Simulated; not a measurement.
# GaCl3: molecular dynamics (part 1 of 3)

System: GaCl3.
Method: RKS PBE-D4/def2-SVP.

It belongs to a series of runs on one base structure; here: dynamics from the start. Figures and captions count atoms from 1; the log counts them from 0 in places.

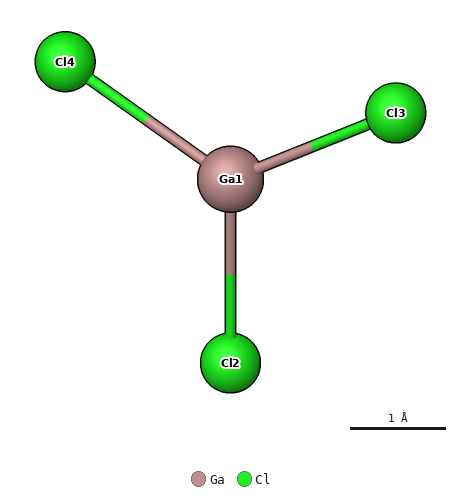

Fig. 1: The starting structure (ball-and-stick view, seen at an oblique angle; atoms are numbered from 1 in the order of the input). Sticks mark near contacts.

Key numbers

- outcome: finished
- mean temperature over the second half: 1047 K
- trajectory: 250 steps, 250 fs
- ensemble: nvt_nose_hoover
- temperature in the input: 1000.0 K
- time step: 1.0 fs
- potential energy (last step): −89908.4901 eV
- mean-field energy (last step): −89908.3431 eV
- largest force (length of the vector) (last step): 2.916 eV/Å
- hardware: 2 threads of Arm Neoverse V1, 24 GiB of memory available, shared host
- wall time: 5.2 min (CPU time 10 min)
- peak memory: 0.13 GiB

Notes

So short a trajectory is not equilibrated.

Input file
```yaml
crystal:
  periodic: [false, false, false]
  atoms:
    - { symbol: Ga, position_ang: [0.0, 0.0, -5.0e-05] }
    - { symbol: Cl, position_ang: [0.0, 0.0, 2.138267] }
    - { symbol: Cl, position_ang: [1.851895, 0.0, -1.069109] }
    - { symbol: Cl, position_ang: [-1.851895, 0.0, -1.069109] }
basis:
  gaussian: { orbitals: def2-SVP }
hamiltonian:
  xc: pbe
  dispersion: d4
md:
  timestep: 1.0
  n_steps: 250
  ensemble: nvt_nose_hoover
  temperature: 1000.0
  initial_velocities: maxwell_boltzmann
  seed: 218218
```

Run as:
```bash
dft run input.yaml --threads 2 --pin off --max-ram 3072MiB --backend cpu --events-out ev --progress --plain --runs-dir out
```

What the program printed
```
Engine: dft, aarch64-unknown-linux-gnu
Functional definition: PBE
  parameter kappa = 0.804
  parameter beta = 0.06672455060314922
  exchange = pbe_x(kappa = kappa, mu = beta*pi^2/3)
  correlation = pbe_c(beta = beta)
940 factors; their error is unknown
mean field evaluation 1: about -89906.8747 eV, gradient 3.4e1 eV
mean field evaluation 2: about -89902.5401 eV, gradient 6.0e1 eV
mean field evaluation 4: about -89908.6879 eV, gradient 1.0e0 eV
mean field evaluation 8: about -89908.6382 eV, gradient 1.0e-2 eV
mean field -89908.63818523 eV, -3304.0815110436 hartree, gradient 1.6e-5 eV, S^2 0.000000; 0 other end points of the search recorded, 0 dependent functions left out
the calculation of the forces begins
reference -89908.63821829 eV, -3304.0815122584 hartree; 41, 41 occupied and 45, 45 virtual orbitals, 940 factors
md step     0: t =     0.00 fs  T =  1000.0 K  F+E_penalty+E_count = -89908.78688442 eV  E_kin = 0.258520 eV  conserved = -89908.52836442 eV  (25 SCF iters)
these checks for a lower state are left out or cut short: starts, cluster_reference, orbital_swaps, neighbouring_geometries, increment
940 factors; their error is unknown
mean field evaluation 16: about -89908.6903 eV, gradient 5.8e-1 eV
mean field -89908.63731536 eV, -3304.0814790764 hartree, gradient 6.0e-6 eV, S^2 0.000000; 0 other end points of the search recorded, 0 dependent functions left out
the calculation of the forces begins
reference -89908.63734841 eV, -3304.0814802909 hartree; 41, 41 occupied and 45, 45 virtual orbitals, 940 factors
md step     1: t =     1.00 fs  T =   996.6 K  F+E_penalty+E_count = -89908.78601428 eV  E_kin = 0.257651 eV  conserved = -89908.52836299 eV  (24 SCF iters)
[... from here on the SCF iterations and repeated set-up lines of each step are left out, up to the last step ...]
md step     2: t =     2.00 fs  T =   986.6 K  F+E_penalty+E_count = -89908.78342586 eV  E_kin = 0.255067 eV  conserved = -89908.52835874 eV  (24 SCF iters)
md step     3: t =     3.00 fs  T =   970.3 K  F+E_penalty+E_count = -89908.77918786 eV  E_kin = 0.250837 eV  conserved = -89908.52835214 eV  (24 SCF iters)
md step     4: t =     4.00 fs  T =   948.0 K  F+E_penalty+E_count = -89908.77341169 eV  E_kin = 0.245073 eV  conserved = -89908.52834274 eV  (24 SCF iters)
md step     5: t =     5.00 fs  T =   920.3 K  F+E_penalty+E_count = -89908.76625039 eV  E_kin = 0.237928 eV  conserved = -89908.52833087 eV  (24 SCF iters)
md step     6: t =     6.00 fs  T =   888.1 K  F+E_penalty+E_count = -89908.75789400 eV  E_kin = 0.229594 eV  conserved = -89908.52831703 eV  (25 SCF iters)
md step     7: t =     7.00 fs  T =   852.1 K  F+E_penalty+E_count = -89908.74856436 eV  E_kin = 0.220293 eV  conserved = -89908.52830165 eV  (25 SCF iters)
md step     8: t =     8.00 fs  T =   813.4 K  F+E_penalty+E_count = -89908.73850885 eV  E_kin = 0.210273 eV  conserved = -89908.52828498 eV  (25 SCF iters)
md step     9: t =     9.00 fs  T =   772.9 K  F+E_penalty+E_count = -89908.72799393 eV  E_kin = 0.199801 eV  conserved = -89908.52826762 eV  (25 SCF iters)
md step    10: t =    10.00 fs  T =   731.7 K  F+E_penalty+E_count = -89908.71729661 eV  E_kin = 0.189155 eV  conserved = -89908.52825003 eV  (25 SCF iters)
md step    11: t =    11.00 fs  T =   690.9 K  F+E_penalty+E_count = -89908.70669639 eV  E_kin = 0.178613 eV  conserved = -89908.52823292 eV  (25 SCF iters)
md step    12: t =    12.00 fs  T =   651.6 K  F+E_penalty+E_count = -89908.69646578 eV  E_kin = 0.168449 eV  conserved = -89908.52821678 eV  (25 SCF iters)
md step    13: t =    13.00 fs  T =   614.7 K  F+E_penalty+E_count = -89908.68686175 eV  E_kin = 0.158918 eV  conserved = -89908.52820217 eV  (25 SCF iters)
md step    14: t =    14.00 fs  T =   581.2 K  F+E_penalty+E_count = -89908.67811700 eV  E_kin = 0.150253 eV  conserved = -89908.52818963 eV  (26 SCF iters)
md step    15: t =    15.00 fs  T =   551.8 K  F+E_penalty+E_count = -89908.67043201 eV  E_kin = 0.142654 eV  conserved = -89908.52817947 eV  (25 SCF iters)
md step    16: t =    16.00 fs  T =   527.2 K  F+E_penalty+E_count = -89908.66396860 eV  E_kin = 0.136283 eV  conserved = -89908.52817208 eV  (25 SCF iters)
md step    17: t =    17.00 fs  T =   507.7 K  F+E_penalty+E_count = -89908.65884459 eV  E_kin = 0.131257 eV  conserved = -89908.52816769 eV  (25 SCF iters)
md step    18: t =    18.00 fs  T =   493.8 K  F+E_penalty+E_count = -89908.65513039 eV  E_kin = 0.127649 eV  conserved = -89908.52816637 eV  (25 SCF iters)
md step    19: t =    19.00 fs  T =   485.4 K  F+E_penalty+E_count = -89908.65284754 eV  E_kin = 0.125479 eV  conserved = -89908.52816809 eV  (25 SCF iters)
md step    20: t =    20.00 fs  T =   482.4 K  F+E_penalty+E_count = -89908.65196921 eV  E_kin = 0.124723 eV  conserved = -89908.52817268 eV  (25 SCF iters)
md step    21: t =    21.00 fs  T =   484.7 K  F+E_penalty+E_count = -89908.65242275 eV  E_kin = 0.125309 eV  conserved = -89908.52817986 eV  (24 SCF iters)
md step    22: t =    22.00 fs  T =   491.7 K  F+E_penalty+E_count = -89908.65409384 eV  E_kin = 0.127125 eV  conserved = -89908.52818927 eV  (25 SCF iters)
md step    23: t =    23.00 fs  T =   503.0 K  F+E_penalty+E_count = -89908.65683218 eV  E_kin = 0.130023 eV  conserved = -89908.52820046 eV  (25 SCF iters)
md step    24: t =    24.00 fs  T =   517.7 K  F+E_penalty+E_count = -89908.66045826 eV  E_kin = 0.133825 eV  conserved = -89908.52821296 eV  (25 SCF iters)
md step    25: t =    25.00 fs  T =   535.1 K  F+E_penalty+E_count = -89908.66477076 eV  E_kin = 0.138332 eV  conserved = -89908.52822627 eV  (25 SCF iters)
md step    26: t =    26.00 fs  T =   554.4 K  F+E_penalty+E_count = -89908.66955424 eV  E_kin = 0.143332 eV  conserved = -89908.52823991 eV  (25 SCF iters)
md step    27: t =    27.00 fs  T =   574.8 K  F+E_penalty+E_count = -89908.67458664 eV  E_kin = 0.148602 eV  conserved = -89908.52825345 eV  (25 SCF iters)
md step    28: t =    28.00 fs  T =   595.4 K  F+E_penalty+E_count = -89908.67964625 eV  E_kin = 0.153922 eV  conserved = -89908.52826642 eV  (25 SCF iters)
md step    29: t =    29.00 fs  T =   615.3 K  F+E_penalty+E_count = -89908.68451829 eV  E_kin = 0.159079 eV  conserved = -89908.52827861 eV  (25 SCF iters)
md step    30: t =    30.00 fs  T =   633.9 K  F+E_penalty+E_count = -89908.68900000 eV  E_kin = 0.163869 eV  conserved = -89908.52828971 eV  (25 SCF iters)
md step    31: t =    31.00 fs  T =   650.3 K  F+E_penalty+E_count = -89908.69290520 eV  E_kin = 0.168106 eV  conserved = -89908.52829948 eV  (25 SCF iters)
md step    32: t =    32.00 fs  T =   663.9 K  F+E_penalty+E_count = -89908.69606790 eV  E_kin = 0.171623 eV  conserved = -89908.52830776 eV  (24 SCF iters)
md step    33: t =    33.00 fs  T =   674.1 K  F+E_penalty+E_count = -89908.69834488 eV  E_kin = 0.174276 eV  conserved = -89908.52831452 eV  (24 SCF iters)
md step    34: t =    34.00 fs  T =   680.6 K  F+E_penalty+E_count = -89908.69961733 eV  E_kin = 0.175943 eV  conserved = -89908.52831964 eV  (24 SCF iters)
md step    35: t =    35.00 fs  T =   682.8 K  F+E_penalty+E_count = -89908.69979221 eV  E_kin = 0.176529 eV  conserved = -89908.52832314 eV  (24 SCF iters)
md step    36: t =    36.00 fs  T =   680.7 K  F+E_penalty+E_count = -89908.69880278 eV  E_kin = 0.175966 eV  conserved = -89908.52832500 eV  (24 SCF iters)
md step    37: t =    37.00 fs  T =   673.9 K  F+E_penalty+E_count = -89908.69660919 eV  E_kin = 0.174209 eV  conserved = -89908.52832567 eV  (24 SCF iters)
md step    38: t =    38.00 fs  T =   662.4 K  F+E_penalty+E_count = -89908.69319692 eV  E_kin = 0.171243 eV  conserved = -89908.52832445 eV  (24 SCF iters)
md step    39: t =    39.00 fs  T =   646.3 K  F+E_penalty+E_count = -89908.68857782 eV  E_kin = 0.167075 eV  conserved = -89908.52832105 eV  (25 SCF iters)
md step    40: t =    40.00 fs  T =   625.6 K  F+E_penalty+E_count = -89908.68279071 eV  E_kin = 0.161742 eV  conserved = -89908.52831666 eV  (25 SCF iters)
md step    41: t =    41.00 fs  T =   600.7 K  F+E_penalty+E_count = -89908.67589748 eV  E_kin = 0.155302 eV  conserved = -89908.52831085 eV  (25 SCF iters)
md step    42: t =    42.00 fs  T =   571.9 K  F+E_penalty+E_count = -89908.66798437 eV  E_kin = 0.147837 eV  conserved = -89908.52830365 eV  (25 SCF iters)
md step    43: t =    43.00 fs  T =   539.4 K  F+E_penalty+E_count = -89908.65916051 eV  E_kin = 0.139454 eV  conserved = -89908.52829517 eV  (25 SCF iters)
md step    44: t =    44.00 fs  T =   503.9 K  F+E_penalty+E_count = -89908.64955649 eV  E_kin = 0.130280 eV  conserved = -89908.52828539 eV  (25 SCF iters)
md step    45: t =    45.00 fs  T =   466.0 K  F+E_penalty+E_count = -89908.63932318 eV  E_kin = 0.120462 eV  conserved = -89908.52827460 eV  (25 SCF iters)
md step    46: t =    46.00 fs  T =   426.1 K  F+E_penalty+E_count = -89908.62862919 eV  E_kin = 0.110166 eV  conserved = -89908.52826289 eV  (25 SCF iters)
md step    47: t =    47.00 fs  T =   385.2 K  F+E_penalty+E_count = -89908.61765862 eV  E_kin = 0.099573 eV  conserved = -89908.52825050 eV  (25 SCF iters)
md step    48: t =    48.00 fs  T =   343.8 K  F+E_penalty+E_count = -89908.60660762 eV  E_kin = 0.088876 eV  conserved = -89908.52823754 eV  (25 SCF iters)
md step    49: t =    49.00 fs  T =   302.8 K  F+E_penalty+E_count = -89908.59568106 eV  E_kin = 0.078278 eV  conserved = -89908.52822437 eV  (26 SCF iters)
md step    50: t =    50.00 fs  T =   263.0 K  F+E_penalty+E_count = -89908.58508804 eV  E_kin = 0.067985 eV  conserved = -89908.52821147 eV  (26 SCF iters)
md step    51: t =    51.00 fs  T =   225.1 K  F+E_penalty+E_count = -89908.57503628 eV  E_kin = 0.058204 eV  conserved = -89908.52819879 eV  (25 SCF iters)
md step    52: t =    52.00 fs  T =   190.1 K  F+E_penalty+E_count = -89908.56572796 eV  E_kin = 0.049137 eV  conserved = -89908.52818689 eV  (25 SCF iters)
md step    53: t =    53.00 fs  T =   158.5 K  F+E_penalty+E_count = -89908.55735323 eV  E_kin = 0.040974 eV  conserved = -89908.52817613 eV  (25 SCF iters)
md step    54: t =    54.00 fs  T =   131.1 K  F+E_penalty+E_count = -89908.55008468 eV  E_kin = 0.033888 eV  conserved = -89908.52816705 eV  (25 SCF iters)
md step    55: t =    55.00 fs  T =   108.4 K  F+E_penalty+E_count = -89908.54407085 eV  E_kin = 0.028032 eV  conserved = -89908.52815946 eV  (25 SCF iters)
md step    56: t =    56.00 fs  T =    91.0 K  F+E_penalty+E_count = -89908.53943261 eV  E_kin = 0.023530 eV  conserved = -89908.52815420 eV  (18 SCF iters)
md step    57: t =    57.00 fs  T =    79.2 K  F+E_penalty+E_count = -89908.53625681 eV  E_kin = 0.020473 eV  conserved = -89908.52815131 eV  (18 SCF iters)
md step    58: t =    58.00 fs  T =    73.2 K  F+E_penalty+E_count = -89908.53459351 eV  E_kin = 0.018918 eV  conserved = -89908.52815090 eV  (18 SCF iters)
md step    59: t =    59.00 fs  T =    73.0 K  F+E_penalty+E_count = -89908.53445305 eV  E_kin = 0.018883 eV  conserved = -89908.52815286 eV  (19 SCF iters)
md step    60: t =    60.00 fs  T =    78.7 K  F+E_penalty+E_count = -89908.53580578 eV  E_kin = 0.020347 eV  conserved = -89908.52815756 eV  (18 SCF iters)
md step    61: t =    61.00 fs  T =    89.9 K  F+E_penalty+E_count = -89908.53858104 eV  E_kin = 0.023249 eV  conserved = -89908.52816467 eV  (18 SCF iters)
md step    62: t =    62.00 fs  T =   106.3 K  F+E_penalty+E_count = -89908.54266974 eV  E_kin = 0.027490 eV  conserved = -89908.52817400 eV  (19 SCF iters)
md step    63: t =    63.00 fs  T =   127.4 K  F+E_penalty+E_count = -89908.54792716 eV  E_kin = 0.032935 eV  conserved = -89908.52818522 eV  (25 SCF iters)
md step    64: t =    64.00 fs  T =   152.5 K  F+E_penalty+E_count = -89908.55417726 eV  E_kin = 0.039419 eV  conserved = -89908.52819798 eV  (25 SCF iters)
md step    65: t =    65.00 fs  T =   180.8 K  F+E_penalty+E_count = -89908.56121784 eV  E_kin = 0.046747 eV  conserved = -89908.52821186 eV  (26 SCF iters)
md step    66: t =    66.00 fs  T =   211.6 K  F+E_penalty+E_count = -89908.56882675 eV  E_kin = 0.054708 eV  conserved = -89908.52822655 eV  (25 SCF iters)
md step    67: t =    67.00 fs  T =   244.0 K  F+E_penalty+E_count = -89908.57676806 eV  E_kin = 0.063072 eV  conserved = -89908.52824156 eV  (25 SCF iters)
md step    68: t =    68.00 fs  T =   277.0 K  F+E_penalty+E_count = -89908.58479905 eV  E_kin = 0.071601 eV  conserved = -89908.52825654 eV  (25 SCF iters)
md step    69: t =    69.00 fs  T =   309.7 K  F+E_penalty+E_count = -89908.59267649 eV  E_kin = 0.080057 eV  conserved = -89908.52827094 eV  (25 SCF iters)
md step    70: t =    70.00 fs  T =   341.2 K  F+E_penalty+E_count = -89908.60016360 eV  E_kin = 0.088204 eV  conserved = -89908.52828445 eV  (25 SCF iters)
md step    71: t =    71.00 fs  T =   370.6 K  F+E_penalty+E_count = -89908.60703582 eV  E_kin = 0.095818 eV  conserved = -89908.52829672 eV  (25 SCF iters)
md step    72: t =    72.00 fs  T =   397.2 K  F+E_penalty+E_count = -89908.61308663 eV  E_kin = 0.102689 eV  conserved = -89908.52830744 eV  (25 SCF iters)
md step    73: t =    73.00 fs  T =   420.2 K  F+E_penalty+E_count = -89908.61813268 eV  E_kin = 0.108630 eV  conserved = -89908.52831640 eV  (25 SCF iters)
md step    74: t =    74.00 fs  T =   439.0 K  F+E_penalty+E_count = -89908.62201805 eV  E_kin = 0.113477 eV  conserved = -89908.52832312 eV  (25 SCF iters)
md step    75: t =    75.00 fs  T =   453.0 K  F+E_penalty+E_count = -89908.62461867 eV  E_kin = 0.117100 eV  conserved = -89908.52832732 eV  (25 SCF iters)
md step    76: t =    76.00 fs  T =   461.8 K  F+E_penalty+E_count = -89908.62584636 eV  E_kin = 0.119397 eV  conserved = -89908.52832952 eV  (25 SCF iters)
md step    77: t =    77.00 fs  T =   465.4 K  F+E_penalty+E_count = -89908.62564972 eV  E_kin = 0.120308 eV  conserved = -89908.52832920 eV  (25 SCF iters)
md step    78: t =    78.00 fs  T =   463.4 K  F+E_penalty+E_count = -89908.62401761 eV  E_kin = 0.119808 eV  conserved = -89908.52832632 eV  (25 SCF iters)
md step    79: t =    79.00 fs  T =   456.1 K  F+E_penalty+E_count = -89908.62098052 eV  E_kin = 0.117914 eV  conserved = -89908.52832132 eV  (25 SCF iters)
md step    80: t =    80.00 fs  T =   443.6 K  F+E_penalty+E_count = -89908.61660948 eV  E_kin = 0.114685 eV  conserved = -89908.52831325 eV  (24 SCF iters)
md step    81: t =    81.00 fs  T =   426.4 K  F+E_penalty+E_count = -89908.61101873 eV  E_kin = 0.110222 eV  conserved = -89908.52830265 eV  (25 SCF iters)
md step    82: t =    82.00 fs  T =   404.9 K  F+E_penalty+E_count = -89908.60436292 eV  E_kin = 0.104665 eV  conserved = -89908.52828971 eV  (25 SCF iters)
md step    83: t =    83.00 fs  T =   379.8 K  F+E_penalty+E_count = -89908.59683546 eV  E_kin = 0.098198 eV  conserved = -89908.52827462 eV  (25 SCF iters)
md step    84: t =    84.00 fs  T =   352.1 K  F+E_penalty+E_count = -89908.58866550 eV  E_kin = 0.091038 eV  conserved = -89908.52825765 eV  (25 SCF iters)
md step    85: t =    85.00 fs  T =   322.7 K  F+E_penalty+E_count = -89908.58011340 eV  E_kin = 0.083437 eV  conserved = -89908.52823922 eV  (25 SCF iters)
md step    86: t =    86.00 fs  T =   292.7 K  F+E_penalty+E_count = -89908.57146476 eV  E_kin = 0.075675 eV  conserved = -89908.52821981 eV  (25 SCF iters)
md step    87: t =    87.00 fs  T =   263.2 K  F+E_penalty+E_count = -89908.56302277 eV  E_kin = 0.068052 eV  conserved = -89908.52819990 eV  (25 SCF iters)
md step    88: t =    88.00 fs  T =   235.5 K  F+E_penalty+E_count = -89908.55509952 eV  E_kin = 0.060880 eV  conserved = -89908.52818019 eV  (26 SCF iters)
md step    89: t =    89.00 fs  T =   210.7 K  F+E_penalty+E_count = -89908.54800578 eV  E_kin = 0.054472 eV  conserved = -89908.52816152 eV  (26 SCF iters)
md step    90: t =    90.00 fs  T =   190.1 K  F+E_penalty+E_count = -89908.54203954 eV  E_kin = 0.049134 eV  conserved = -89908.52814448 eV  (25 SCF iters)
md step    91: t =    91.00 fs  T =   174.7 K  F+E_penalty+E_count = -89908.53747503 eV  E_kin = 0.045152 eV  conserved = -89908.52812985 eV  (26 SCF iters)
md step    92: t =    92.00 fs  T =   165.5 K  F+E_penalty+E_count = -89908.53455095 eV  E_kin = 0.042780 eV  conserved = -89908.52811806 eV  (26 SCF iters)
md step    93: t =    93.00 fs  T =   163.4 K  F+E_penalty+E_count = -89908.53346086 eV  E_kin = 0.042230 eV  conserved = -89908.52811002 eV  (25 SCF iters)
md step    94: t =    94.00 fs  T =   168.9 K  F+E_penalty+E_count = -89908.53434301 eV  E_kin = 0.043665 eV  conserved = -89908.52810595 eV  (21 SCF iters)
md step    95: t =    95.00 fs  T =   182.5 K  F+E_penalty+E_count = -89908.53727417 eV  E_kin = 0.047188 eV  conserved = -89908.52810607 eV  (21 SCF iters)
md step    96: t =    96.00 fs  T =   204.4 K  F+E_penalty+E_count = -89908.54226507 eV  E_kin = 0.052838 eV  conserved = -89908.52811043 eV  (26 SCF iters)
md step    97: t =    97.00 fs  T =   234.4 K  F+E_penalty+E_count = -89908.54925896 eV  E_kin = 0.060589 eV  conserved = -89908.52811896 eV  (25 SCF iters)
md step    98: t =    98.00 fs  T =   272.1 K  F+E_penalty+E_count = -89908.55813306 eV  E_kin = 0.070350 eV  conserved = -89908.52813134 eV  (25 SCF iters)
md step    99: t =    99.00 fs  T =   317.1 K  F+E_penalty+E_count = -89908.56870264 eV  E_kin = 0.081967 eV  conserved = -89908.52814671 eV  (25 SCF iters)
md step   100: t =   100.00 fs  T =   368.4 K  F+E_penalty+E_count = -89908.58072926 eV  E_kin = 0.095232 eV  conserved = -89908.52816466 eV  (25 SCF iters)
md step   101: t =   101.00 fs  T =   425.1 K  F+E_penalty+E_count = -89908.59392896 eV  E_kin = 0.109886 eV  conserved = -89908.52818433 eV  (25 SCF iters)
md step   102: t =   102.00 fs  T =   486.0 K  F+E_penalty+E_count = -89908.60798395 eV  E_kin = 0.125635 eV  conserved = -89908.52820508 eV  (26 SCF iters)
md step   103: t =   103.00 fs  T =   549.9 K  F+E_penalty+E_count = -89908.62255382 eV  E_kin = 0.142157 eV  conserved = -89908.52822608 eV  (25 SCF iters)
md step   104: t =   104.00 fs  T =   615.5 K  F+E_penalty+E_count = -89908.63728781 eV  E_kin = 0.159115 eV  conserved = -89908.52824653 eV  (25 SCF iters)
md step   105: t =   105.00 fs  T =   681.4 K  F+E_penalty+E_count = -89908.65183658 eV  E_kin = 0.176166 eV  conserved = -89908.52826589 eV  (25 SCF iters)
md step   106: t =   106.00 fs  T =   746.5 K  F+E_penalty+E_count = -89908.66586246 eV  E_kin = 0.192975 eV  conserved = -89908.52828343 eV  (25 SCF iters)
md step   107: t =   107.00 fs  T =   809.3 K  F+E_penalty+E_count = -89908.67904937 eV  E_kin = 0.209220 eV  conserved = -89908.52829876 eV  (25 SCF iters)
md step   108: t =   108.00 fs  T =   868.8 K  F+E_penalty+E_count = -89908.69111057 eV  E_kin = 0.224606 eV  conserved = -89908.52831151 eV  (25 SCF iters)
md step   109: t =   109.00 fs  T =   924.0 K  F+E_penalty+E_count = -89908.70179514 eV  E_kin = 0.238866 eV  conserved = -89908.52832142 eV  (25 SCF iters)
md step   110: t =   110.00 fs  T =   973.9 K  F+E_penalty+E_count = -89908.71089294 eV  E_kin = 0.251769 eV  conserved = -89908.52832834 eV  (25 SCF iters)
md step   111: t =   111.00 fs  T =  1017.8 K  F+E_penalty+E_count = -89908.71823825 eV  E_kin = 0.263125 eV  conserved = -89908.52833233 eV  (25 SCF iters)
md step   112: t =   112.00 fs  T =  1055.2 K  F+E_penalty+E_count = -89908.72371144 eV  E_kin = 0.272788 eV  conserved = -89908.52833314 eV  (25 SCF iters)
md step   113: t =   113.00 fs  T =  1085.6 K  F+E_penalty+E_count = -89908.72724016 eV  E_kin = 0.280657 eV  conserved = -89908.52833048 eV  (24 SCF iters)
md step   114: t =   114.00 fs  T =  1108.9 K  F+E_penalty+E_count = -89908.72880147 eV  E_kin = 0.286675 eV  conserved = -89908.52832615 eV  (24 SCF iters)
md step   115: t =   115.00 fs  T =  1125.0 K  F+E_penalty+E_count = -89908.72841566 eV  E_kin = 0.290833 eV  conserved = -89908.52831854 eV  (24 SCF iters)
md step   116: t =   116.00 fs  T =  1134.0 K  F+E_penalty+E_count = -89908.72615039 eV  E_kin = 0.293168 eV  conserved = -89908.52830824 eV  (24 SCF iters)
md step   117: t =   117.00 fs  T =  1136.3 K  F+E_penalty+E_count = -89908.72211637 eV  E_kin = 0.293759 eV  conserved = -89908.52829572 eV  (24 SCF iters)
md step   118: t =   118.00 fs  T =  1132.3 K  F+E_penalty+E_count = -89908.71646452 eV  E_kin = 0.292731 eV  conserved = -89908.52828093 eV  (25 SCF iters)
md step   119: t =   119.00 fs  T =  1122.7 K  F+E_penalty+E_count = -89908.70938383 eV  E_kin = 0.290246 eV  conserved = -89908.52826418 eV  (26 SCF iters)
```
